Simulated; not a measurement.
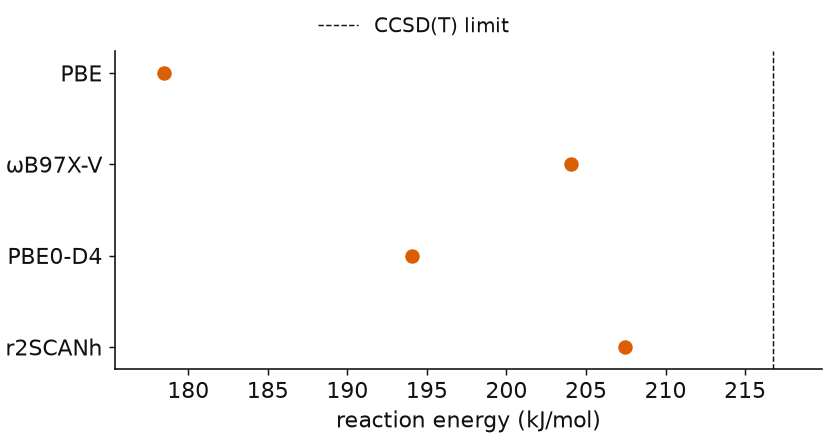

Electronic reaction energy of CH₆O₃Si (CO[SiH](O)O) + CH₆SeSi ([SiH3]C[SeH]) → CH₈O₂Si₂ (CO[SiH](O)[SiH3]) + CH₄OSe (OC[SeH]) (SMILES in brackets) at several levels (functionals in def2-TZVPP unless a basis is named), isolated molecules at PBE0-D4 triple-zeta geometries, minima by their frequencies, no zero-point or thermal terms. The line is frozen-core CCSD(T) at the basis limit (MP2 extrapolated from triple and quadruple zeta, plus CCSD(T) less MP2 in a smaller set). No dispersion term is added to PBE and r2SCANh.

Question: What range do the values span, the line included?

Answer: From 178.5 kJ/mol (PBE) to 216.8 kJ/mol (CCSD(T) limit).

Question: Which level comes closest to the line (CCSD(T) limit), and which misses most?

Answer: Closest r2SCANh (207.5 kJ/mol), against 216.8 kJ/mol; farthest PBE (178.5 kJ/mol).

Caveats: no scalar relativity up to krypton; outer-core shells are correlated without core-valence functions, which makes the correlated values less sure; one conformer of each flexible molecule.
